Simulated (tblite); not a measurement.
## Geometry relaxation, with input and output: C7H10NP (part 1 of 4)

The run: geometry relaxation of C7H10NP, SMILES CC(C)c1ncccp1. Method and program: GFN2-xTB geometry optimisation, gas phase (tblite 0.8.0).

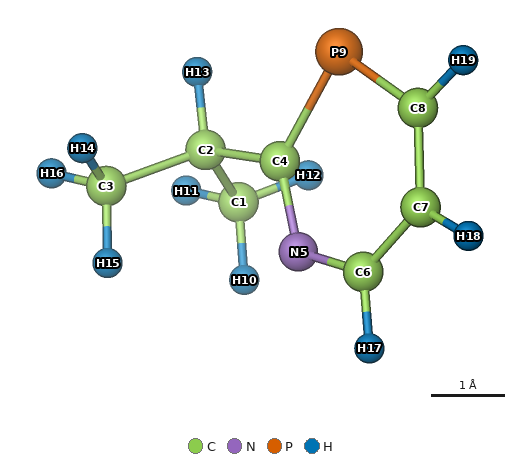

Figure 1. The starting structure (ball-and-stick view, seen at a tilt; atoms are numbered from 1 in the order of the input). Bond lengths as drawn: C–C 1.39 to 1.53 Å, C–H 1.08 to 1.11 Å, C–N 1.35 to 1.36 Å and C–P 1.83 to 1.86 Å.

### Input
```
{"job": {"kind": "relax", "xc": "GFN2-xTB", "basis": "xTB"}, "charge": 0, "multiplicity": 1}
C     -1.906800     0.708600    -1.089000
C     -1.433800     0.229200     0.268300
C     -1.961200    -1.177100     0.584900
C      0.082300     0.248500     0.337800
N      0.767700    -0.552200    -0.517100
C      2.119800    -0.622400    -0.562900
C      3.045400     0.057100     0.229100
C      2.668300     0.946500     1.226800
P      0.915600     1.323700     1.600700
H     -1.585500     0.051100    -1.892800
H     -3.012700     0.747200    -1.119200
H     -1.543000     1.714900    -1.300700
H     -1.842000     0.908100     1.044700
H     -1.629600    -1.520100     1.562600
H     -1.641800    -1.899400    -0.158800
H     -3.068500    -1.170200     0.595800
H      2.496800    -1.304500    -1.319200
H      4.103400    -0.130300     0.066000
H      3.415700     1.450500     1.824000
```

The first line tells a small driver script what to run in tblite; the rest is the geometry in Å.

Machine: 1 CPU thread, shared host.

Run as:
```bash
OMP_NUM_THREADS=1 python <driver script> task.json out
```

### Output
```
step      E/eV     max force
  0    -693.48805    2.444
  1    -693.70669    1.241
  2    -693.76817    0.646
  3    -693.78928    0.462
  4    -693.81329    0.430
  5    -693.82721    0.415
  6    -693.85165    0.380
  7    -693.86452    0.326
  8    -693.87224    0.219
  9    -693.87596    0.184
 10    -693.87837    0.130
 11    -693.87998    0.083
 12    -693.88111    0.072
 13    -693.88191    0.075
 14    -693.88258    0.068
 15    -693.88318    0.066
 16    -693.88376    0.068
 17    -693.88427    0.060
 18    -693.88469    0.056
 19    -693.88502    0.062
 20    -693.88529    0.049
 21    -693.88558    0.041
 22    -693.88595    0.055
 23    -693.88638    0.052
 24    -693.88677    0.054
 25    -693.88706    0.038
 26    -693.88728    0.032
 27    -693.88745    0.026
 28    -693.88757    0.025
 29    -693.88763    0.017
 30    -693.88767    0.014
 31    -693.88771    0.015
 32    -693.88774    0.016
 33    -693.88778    0.013
 34    -693.88780    0.013
 35    -693.88783    0.015
 36    -693.88786    0.018
 37    -693.88791    0.020
 38    -693.88797    0.020
 39    -693.88803    0.018
 40    -693.88809    0.024
 41    -693.88813    0.019
 42    -693.88816    0.010
 43    -693.88817    0.008
```

### Trajectory as extended XYZ (Å, eV, eV/Å), 43 of the 44 frames kept, from step=0 to step=43
```
19
Properties=species:S:1:pos:R:3:forces:R:3 step=0 energy=-693.48805
C    -1.9068    0.7086   -1.0890   -0.7370   0.2310  -0.4290
C    -1.4338    0.2292    0.2683    0.3580  -0.1120   0.5930
C    -1.9612   -1.1771    0.5849   -0.6150  -0.0030  -0.0330
C     0.0823    0.2485    0.3378    2.2050  -0.3580  -0.1010
N     0.7677   -0.5522   -0.5171    0.3690   1.3140   1.2980
C     2.1198   -0.6224   -0.5629   -1.3840   0.1820   0.2050
C     3.0454    0.0571    0.2291   -0.4910   0.3310   0.4070
C     2.6683    0.9465    1.2268   -2.0170  -0.1140  -0.1830
P     0.9156    1.3237    1.6007    1.0100  -1.4460  -1.6920
H    -1.5855    0.0511   -1.8928    0.1420  -0.0550   0.1150
H    -3.0127    0.7472   -1.1192    0.4970  -0.0410   0.0880
H    -1.5430    1.7149   -1.3007    0.0470  -0.0780   0.0520
H    -1.8420    0.9081    1.0447    0.3180  -0.1090  -0.2300
H    -1.6296   -1.5201    1.5626    0.0900   0.0910  -0.0060
H    -1.6418   -1.8994   -0.1588    0.1230   0.0540  -0.0740
H    -3.0685   -1.1702    0.5958    0.5350   0.0620  -0.0370
H     2.4968   -1.3045   -1.3192   -0.1660   0.0300   0.0510
H     4.1034   -0.1303    0.0660   -0.1880   0.0320  -0.0200
H     3.4157    1.4505    1.8240   -0.0930  -0.0100  -0.0050
19
Properties=species:S:1:pos:R:3:forces:R:3 step=1 energy=-693.70669
C    -1.9173    0.7119   -1.0951    0.0690   0.0020   0.0460
C    -1.4287    0.2276    0.2768    0.5260  -0.1120  -0.0060
C    -1.9700   -1.1771    0.5845    0.0820  -0.0050   0.0160
C     0.1138    0.2434    0.3364    0.4930   0.2850   0.5220
N     0.7730   -0.5335   -0.4986    0.1980   0.2540   0.1710
C     2.1001   -0.6198   -0.5600    0.1210   0.1600   0.1990
C     3.0384    0.0618    0.2349   -0.5560  -0.1160  -0.0980
C     2.6394    0.9449    1.2241   -0.6590   0.0750   0.0690
P     0.9300    1.3031    1.5765    0.3640  -0.7570  -0.9130
H    -1.5834    0.0503   -1.8912    0.0900  -0.0300   0.1030
H    -3.0056    0.7466   -1.1179    0.0320  -0.0210   0.0690
H    -1.5423    1.7138   -1.3000    0.0190  -0.0280   0.0190
H    -1.8375    0.9066    1.0415    0.3170  -0.0040  -0.0680
H    -1.6283   -1.5188    1.5625    0.0210   0.0760  -0.0640
H    -1.6400   -1.8986   -0.1599    0.0630   0.1010  -0.0200
H    -3.0608   -1.1693    0.5952    0.0990   0.0750  -0.0370
H     2.4944   -1.3040   -1.3185   -0.3300   0.1680   0.1980
H     4.1007   -0.1299    0.0657   -0.3900   0.0930   0.0480
H     3.4144    1.4503    1.8239   -0.5610  -0.2160  -0.2560
19
Properties=species:S:1:pos:R:3:forces:R:3 step=2 energy=-693.76817
C    -1.9182    0.7127   -1.0955    0.3070  -0.0900   0.1730
C    -1.4173    0.2250    0.2785    0.3370   0.0150  -0.0490
C    -1.9702   -1.1773    0.5847    0.2900   0.0540  -0.0240
C     0.1301    0.2479    0.3463   -0.1230   0.0420   0.1630
N     0.7780   -0.5246   -0.4914    0.0410  -0.0790  -0.1560
C     2.0983   -0.6161   -0.5555    0.1610  -0.0390  -0.0400
C     3.0260    0.0605    0.2342   -0.0730   0.0540   0.1060
C     2.6205    0.9460    1.2250    0.1500  -0.2050  -0.2270
P     0.9402    1.2839    1.5535   -0.2220   0.0280  -0.0170
H    -1.5813    0.0496   -1.8888    0.0730  -0.0230   0.0770
H    -3.0035    0.7460   -1.1163   -0.0360  -0.0300   0.0930
H    -1.5418    1.7130   -1.2995    0.0220   0.0040   0.0060
H    -1.8303    0.9062    1.0394    0.3290  -0.0090  -0.0460
H    -1.6276   -1.5171    1.5612    0.0260   0.0360  -0.0150
H    -1.6384   -1.8964   -0.1605    0.0570   0.0720  -0.0220
H    -3.0573   -1.1677    0.5944    0.0030   0.0990  -0.0400
H     2.4874   -1.3006   -1.3145   -0.2900   0.1340   0.1540
H     4.0925   -0.1279    0.0666   -0.4670   0.1120   0.0770
H     3.4031    1.4461    1.8189   -0.5840  -0.1750  -0.2150
19
Properties=species:S:1:pos:R:3:forces:R:3 step=3 energy=-693.78928
C    -1.9141    0.7116   -1.0932    0.2010  -0.0580   0.1390
C    -1.4093    0.2247    0.2787    0.1930   0.0180  -0.0290
C    -1.9662   -1.1764    0.5843    0.1940   0.0780  -0.0220
C     0.1336    0.2489    0.3506   -0.1590  -0.0770  -0.0210
N     0.7800   -0.5227   -0.4911    0.0180  -0.1220  -0.1760
C     2.0990   -0.6159   -0.5551   -0.0030   0.0140   0.0090
C     3.0220    0.0616    0.2363   -0.0140  -0.0690  -0.0390
C     2.6172    0.9427    1.2211    0.0530  -0.1180  -0.1320
P     0.9395    1.2792    1.5472   -0.2740   0.2090   0.2030
H    -1.5795    0.0490   -1.8870    0.0830  -0.0330   0.0590
H    -3.0031    0.7454   -1.1143    0.0770  -0.0430   0.1130
H    -1.5413    1.7128   -1.2992    0.0330   0.0030   0.0080
H    -1.8231    0.9058    1.0381    0.3130   0.0080  -0.0160
H    -1.6269   -1.5160    1.5608    0.0440   0.0180   0.0130
H    -1.6370   -1.8948   -0.1610    0.0740   0.0430  -0.0400
H    -3.0560   -1.1656    0.5935    0.0860   0.1100  -0.0450
H     2.4812   -1.2978   -1.3111   -0.1930   0.0280   0.0330
H     4.0830   -0.1257    0.0680   -0.2890   0.0830   0.0590
H     3.3912    1.4424    1.8144   -0.4370  -0.0910  -0.1180
19
Properties=species:S:1:pos:R:3:forces:R:3 step=4 energy=-693.81329
C    -1.9060    0.7094   -1.0878    0.0500   0.0070   0.0130
C    -1.3953    0.2245    0.2788   -0.0420  -0.0040  -0.0010
C    -1.9581   -1.1733    0.5833    0.0550   0.0440  -0.0050
C     0.1362    0.2476    0.3545   -0.0460  -0.1670  -0.2060
N     0.7832   -0.5223   -0.4938   -0.2030  -0.0630  -0.0700
C     2.0975   -0.6145   -0.5535   -0.1060  -0.0570  -0.0780
C     3.0161    0.0602    0.2368   -0.0860  -0.0700  -0.0580
C     2.6110    0.9367    1.2143   -0.3050  -0.0200  -0.0320
P     0.9333    1.2777    1.5434   -0.2030   0.2530   0.2820
H    -1.5751    0.0474   -1.8833    0.0920  -0.0350   0.0500
H    -2.9994    0.7435   -1.1091    0.2060  -0.0630   0.1380
H    -1.5398    1.7126   -1.2986    0.0500  -0.0110   0.0170
H    -1.8068    0.9057    1.0360    0.2590   0.0520   0.0530
H    -1.6249   -1.5144    1.5606    0.0660   0.0020   0.0250
H    -1.6333   -1.8919   -0.1629    0.0930   0.0250  -0.0420
H    -3.0511   -1.1604    0.5914    0.1800   0.1240  -0.0480
H     2.4694   -1.2943   -1.3071   -0.0560  -0.0990  -0.1160
H     4.0659   -0.1212    0.0710    0.1090   0.0010  -0.0030
H     3.3673    1.4363    1.8068   -0.1140   0.0800   0.0800
19
Properties=species:S:1:pos:R:3:forces:R:3 step=5 energy=-693.82721
C    -1.9003    0.7082   -1.0846   -0.0050   0.0310  -0.0500
C    -1.3879    0.2242    0.2788   -0.1220  -0.0060   0.0160
C    -1.9523   -1.1711    0.5827    0.0020   0.0030   0.0060
C     0.1372    0.2446    0.3539   -0.0140  -0.0880  -0.1600
N     0.7811   -0.5229   -0.4963   -0.1570  -0.0720  -0.0540
C     2.0957   -0.6150   -0.5544   -0.2100  -0.0690  -0.0930
C     3.0107    0.0588    0.2366   -0.0930  -0.1000  -0.1050
C     2.6019    0.9330    1.2098   -0.3880   0.1030   0.1060
P     0.9268    1.2803    1.5450   -0.1690   0.1610   0.1930
H    -1.5711    0.0459   -1.8803    0.0950  -0.0340   0.0410
H    -2.9942    0.7413   -1.1038    0.2110  -0.0660   0.1360
H    -1.5381    1.7123   -1.2980    0.0650  -0.0090   0.0200
H    -1.7931    0.9065    1.0358    0.2050   0.0780   0.0920
H    -1.6226   -1.5133    1.5608    0.0750  -0.0020   0.0200
H    -1.6296   -1.8897   -0.1645    0.0980   0.0230  -0.0310
H    -3.0455   -1.1554    0.5893    0.1800   0.1180  -0.0460
H     2.4616   -1.2938   -1.3065    0.0200  -0.1710  -0.2000
H     4.0580   -0.1186    0.0725    0.2180  -0.0210  -0.0150
H     3.3518    1.4341    1.8038   -0.0120   0.1200   0.1260
19
Properties=species:S:1:pos:R:3:forces:R:3 step=6 energy=-693.85165
C    -1.8881    0.7065   -1.0793   -0.0540   0.0520  -0.1120
C    -1.3751    0.2235    0.2789   -0.1850   0.0170   0.0480
C    -1.9399   -1.1670    0.5818   -0.0550  -0.0580   0.0250
C     0.1385    0.2386    0.3515    0.0520   0.0440  -0.0750
N     0.7748   -0.5262   -0.5030   -0.1890  -0.0230   0.0360
C     2.0876   -0.6180   -0.5585   -0.1510  -0.1290  -0.1500
C     2.9975    0.0537    0.2340   -0.1400   0.0210  -0.0010
C     2.5760    0.9285    1.2041   -0.2590   0.1300   0.1460
P     0.9099    1.2871    1.5505   -0.1510  -0.0570  -0.0310
H    -1.5608    0.0422   -1.8733    0.0980  -0.0330   0.0120
H    -2.9799    0.7356   -1.0902    0.1260  -0.0580   0.0970
H    -1.5331    1.7115   -1.2963    0.0930   0.0070   0.0170
H    -1.7613    0.9101    1.0376    0.0650   0.1120   0.1500
H    -1.6165   -1.5112    1.5615    0.0850  -0.0090   0.0030
H    -1.6201   -1.8845   -0.1683    0.1030   0.0200  -0.0050
H    -3.0311   -1.1426    0.5842    0.1040   0.0800  -0.0330
H     2.4462   -1.2966   -1.3098    0.1110  -0.2340  -0.2780
H     4.0462   -0.1138    0.0755    0.2380  -0.0340  -0.0110
H     3.3194    1.4319    1.7999    0.1090   0.1520   0.1620
19
Properties=species:S:1:pos:R:3:forces:R:3 step=7 energy=-693.86452
C    -1.8814    0.7062   -1.0779   -0.0320   0.0380  -0.0810
C    -1.3710    0.2236    0.2795   -0.1230   0.0480   0.0640
C    -1.9332   -1.1657    0.5817   -0.0400  -0.0510   0.0260
C     0.1389    0.2361    0.3487   -0.0120   0.1200   0.0110
N     0.7669   -0.5291   -0.5068    0.0020  -0.0510   0.0090
C     2.0819   -0.6224   -0.5640   -0.1390  -0.1000  -0.1080
C     2.9876    0.0517    0.2331   -0.0720   0.0110  -0.0290
C     2.5585    0.9275    1.2027   -0.0870   0.1430   0.1690
P     0.8966    1.2908    1.5540   -0.0950  -0.1630  -0.1480
H    -1.5532    0.0396   -1.8691    0.0920  -0.0250  -0.0010
H    -2.9700    0.7312   -1.0807    0.0160  -0.0400   0.0460
H    -1.5285    1.7112   -1.2951    0.0990   0.0180   0.0080
H    -1.7419    0.9143    1.0415   -0.0270   0.1010   0.1440
H    -1.6114   -1.5101    1.5619    0.0810  -0.0140  -0.0050
H    -1.6128   -1.8811   -0.1705    0.0960   0.0210   0.0130
H    -3.0214   -1.1339    0.5806    0.0100   0.0350  -0.0190
H     2.4392   -1.3022   -1.3165    0.1090  -0.1950  -0.2370
H     4.0432   -0.1116    0.0772    0.0440  -0.0030   0.0250
H     3.3024    1.4333    1.8004    0.0790   0.1080   0.1120
19
Properties=species:S:1:pos:R:3:forces:R:3 step=8 energy=-693.87224
C    -1.8777    0.7066   -1.0782    0.0010   0.0160  -0.0130
C    -1.3711    0.2248    0.2809   -0.0380   0.0620   0.0550
C    -1.9298   -1.1657    0.5821   -0.0090  -0.0060   0.0200
C     0.1379    0.2365    0.3468   -0.0210   0.0570  -0.0200
N     0.7623   -0.5323   -0.5094   -0.0070  -0.0250   0.0190
C     2.0762   -0.6270   -0.5694    0.0330  -0.0720  -0.0640
C     2.9809    0.0507    0.2319   -0.0900   0.0580   0.0170
C     2.5475    0.9293    1.2048    0.0860   0.0140   0.0290
P     0.8865    1.2908    1.5543   -0.0480  -0.1540  -0.1480
H    -1.5470    0.0375   -1.8667    0.0770  -0.0100   0.0040
H    -2.9641    0.7280   -1.0742   -0.0560  -0.0180  -0.0060
H    -1.5239    1.7114   -1.2942    0.0860   0.0150   0.0000
H    -1.7312    0.9186    1.0466   -0.0810   0.0670   0.1040
H    -1.6069   -1.5099    1.5621    0.0660  -0.0150  -0.0090
H    -1.6067   -1.8788   -0.1715    0.0820   0.0260   0.0230
H    -3.0158   -1.1282    0.5782   -0.0540  -0.0090  -0.0050
H     2.4372   -1.3091   -1.3248    0.0530  -0.0900  -0.1170
H     4.0419   -0.1103    0.0787   -0.1060   0.0190   0.0450
H     3.2939    1.4362    1.8029    0.0250   0.0630   0.0640
19
Properties=species:S:1:pos:R:3:forces:R:3 step=9 energy=-693.87596
C    -1.8767    0.7072   -1.0789    0.0140   0.0040   0.0320
C    -1.3728    0.2265    0.2826    0.0070   0.0530   0.0360
C    -1.9290   -1.1659    0.5827    0.0100   0.0320   0.0130
C     0.1368    0.2375    0.3449   -0.0430   0.0020  -0.0340
N     0.7598   -0.5341   -0.5099    0.0650  -0.0530  -0.0350
C     2.0748   -0.6304   -0.5729    0.0220  -0.0310  -0.0190
C     2.9767    0.0516    0.2318   -0.0270   0.0190  -0.0170
C     2.5452    0.9305    1.2063    0.0910  -0.0090  -0.0010
P     0.8816    1.2884    1.5523    0.0200  -0.0890  -0.0850
H    -1.5432    0.0366   -1.8659    0.0590   0.0070   0.0240
H    -2.9628    0.7264   -1.0720   -0.0600  -0.0020  -0.0370
H    -1.5204    1.7118   -1.2939    0.0630   0.0020  -0.0020
H    -1.7294    0.9217    1.0508   -0.0840   0.0320   0.0570
H    -1.6039   -1.5102    1.5620    0.0480  -0.0110  -0.0110
H    -1.6028   -1.8775   -0.1714    0.0660   0.0370   0.0280
H    -3.0147   -1.1263    0.5772   -0.0570  -0.0350   0.0040
H     2.4381   -1.3140   -1.3308    0.0060  -0.0110  -0.0220
H     4.0404   -0.1096    0.0800   -0.1740   0.0310   0.0500
H     3.2925    1.4391    1.8058   -0.0250   0.0210   0.0200
19
Properties=species:S:1:pos:R:3:forces:R:3 step=10 energy=-693.87837
C    -1.8761    0.7077   -1.0788    0.0070   0.0040   0.0460
C    -1.3738    0.2286    0.2844    0.0090   0.0320   0.0160
C    -1.9286   -1.1654    0.5833    0.0090   0.0460   0.0100
C     0.1356    0.2381    0.3430   -0.0090  -0.0600  -0.0640
N     0.7597   -0.5362   -0.5109    0.0010  -0.0470  -0.0490
C     2.0738   -0.6330   -0.5754    0.0530  -0.0020   0.0080
C     2.9737    0.0524    0.2312   -0.0300   0.0100  -0.0130
C     2.5450    0.9312    1.2075    0.0650  -0.0420  -0.0450
P     0.8792    1.2850    1.5493    0.0440  -0.0140  -0.0120
H    -1.5396    0.0362   -1.8648    0.0410   0.0200   0.0460
H    -2.9630    0.7253   -1.0714   -0.0280   0.0100  -0.0550
H    -1.5170    1.7121   -1.2937    0.0370  -0.0130  -0.0010
H    -1.7299    0.9243    1.0546   -0.0670   0.0020   0.0160
H    -1.6010   -1.5106    1.5618    0.0290  -0.0030  -0.0110
H    -1.5990   -1.8760   -0.1708    0.0500   0.0480   0.0280
H    -3.0150   -1.1259    0.5767   -0.0280  -0.0490   0.0100
H     2.4389   -1.3172   -1.3350   -0.0190   0.0380   0.0380
H     4.0363   -0.1087    0.0818   -0.1240   0.0220   0.0330
H     3.2913    1.4414    1.8080   -0.0400  -0.0020  -0.0020
19
Properties=species:S:1:pos:R:3:forces:R:3 step=11 energy=-693.87998
C    -1.8756    0.7083   -1.0780   -0.0020   0.0090   0.0360
C    -1.3744    0.2305    0.2860   -0.0020   0.0100   0.0030
C    -1.9282   -1.1642    0.5840    0.0030   0.0370   0.0110
C     0.1351    0.2373    0.3405    0.0040  -0.0670  -0.0480
N     0.7594   -0.5384   -0.5123   -0.0120  -0.0490  -0.0640
C     2.0739   -0.6348   -0.5769   -0.0010   0.0120   0.0140
C     2.9708    0.0530    0.2306   -0.0070  -0.0110  -0.0210
C     2.5455    0.9310    1.2075   -0.0020  -0.0200  -0.0280
P     0.8785    1.2823    1.5468    0.0480   0.0250   0.0250
H    -1.5364    0.0363   -1.8631    0.0280   0.0240   0.0590
H    -2.9635    0.7248   -1.0720    0.0050   0.0180  -0.0610
H    -1.5139    1.7119   -1.2936    0.0160  -0.0190   0.0030
H    -1.7313    0.9261    1.0574   -0.0420  -0.0150  -0.0120
H    -1.5985   -1.5109    1.5614    0.0150   0.0060  -0.0080
H    -1.5954   -1.8739   -0.1699    0.0370   0.0540   0.0240
H    -3.0155   -1.1265    0.5765    0.0030  -0.0540   0.0150
H     2.4390   -1.3188   -1.3372   -0.0170   0.0490   0.0560
H     4.0314   -0.1076    0.0836   -0.0420   0.0070   0.0100
H     3.2896    1.4429    1.8095   -0.0330  -0.0160  -0.0150
19
Properties=species:S:1:pos:R:3:forces:R:3 step=12 energy=-693.88111
C    -1.8751    0.7088   -1.0767   -0.0080   0.0130   0.0160
C    -1.3745    0.2320    0.2873   -0.0140  -0.0060  -0.0010
C    -1.9276   -1.1627    0.5847   -0.0020   0.0150   0.0120
C     0.1350    0.2356    0.3381    0.0150  -0.0480  -0.0200
N     0.7590   -0.5409   -0.5146   -0.0500  -0.0270  -0.0440
C     2.0735   -0.6359   -0.5778   -0.0260   0.0160   0.0110
C     2.9682    0.0532    0.2297   -0.0060  -0.0140  -0.0120
C     2.5451    0.9306    1.2070   -0.0360  -0.0030  -0.0140
P     0.8785    1.2806    1.5451    0.0150   0.0280   0.0260
H    -1.5333    0.0367   -1.8606    0.0210   0.0180   0.0560
H    -2.9634    0.7246   -1.0733    0.0230   0.0230  -0.0590
H    -1.5113    1.7115   -1.2934    0.0040  -0.0120   0.0080
H    -1.7324    0.9271    1.0592   -0.0190  -0.0200  -0.0230
H    -1.5963   -1.5109    1.5610    0.0060   0.0140   0.0000
H    -1.5919   -1.8713   -0.1688    0.0280   0.0500   0.0130
H    -3.0155   -1.1276    0.5766    0.0220  -0.0520   0.0170
H     2.4384   -1.3191   -1.3378    0.0000   0.0340   0.0430
H     4.0268   -0.1066    0.0851    0.0390  -0.0100  -0.0120
H     3.2869    1.4435    1.8101   -0.0130  -0.0190  -0.0170
19
Properties=species:S:1:pos:R:3:forces:R:3 step=13 energy=-693.88191
C    -1.8747    0.7094   -1.0754   -0.0040   0.0140  -0.0010
C    -1.3746    0.2330    0.2881   -0.0170  -0.0130  -0.0010
C    -1.9271   -1.1613    0.5854   -0.0020  -0.0050   0.0120
C     0.1351    0.2336    0.3362    0.0000  -0.0120   0.0140
N     0.7577   -0.5431   -0.5171   -0.0460  -0.0040  -0.0160
C     2.0728   -0.6365   -0.5784   -0.0510   0.0120   0.0020
C     2.9661    0.0531    0.2289    0.0060  -0.0140  -0.0030
C     2.5441    0.9301    1.2064   -0.0480   0.0110   0.0010
P     0.8785    1.2798    1.5443   -0.0200   0.0100   0.0060
H    -1.5305    0.0373   -1.8577    0.0200   0.0040   0.0400
H    -2.9629    0.7250   -1.0752    0.0230   0.0260  -0.0520
H    -1.5093    1.7110   -1.2930   -0.0010   0.0030   0.0110
H    -1.7333    0.9276    1.0601   -0.0040  -0.0150  -0.0200
H    -1.5945   -1.5106    1.5607    0.0030   0.0180   0.0120
H    -1.5888   -1.8684   -0.1679    0.0240   0.0370   0.0000
H    -3.0150   -1.1294    0.5769    0.0240  -0.0460   0.0170
H     2.4380   -1.3187   -1.3375    0.0170   0.0120   0.0190
H     4.0241   -0.1061    0.0860    0.0690  -0.0190  -0.0240
H     3.2845    1.4436    1.8101    0.0050  -0.0190  -0.0170
```

The GFN2-xTB geometry optimisation behind this (19 atoms in its input) took 0.51 s (wall time) on one thread of Arm Neoverse N1, with a peak memory of 0.18 GiB. The machine was shared, so the time is rough.
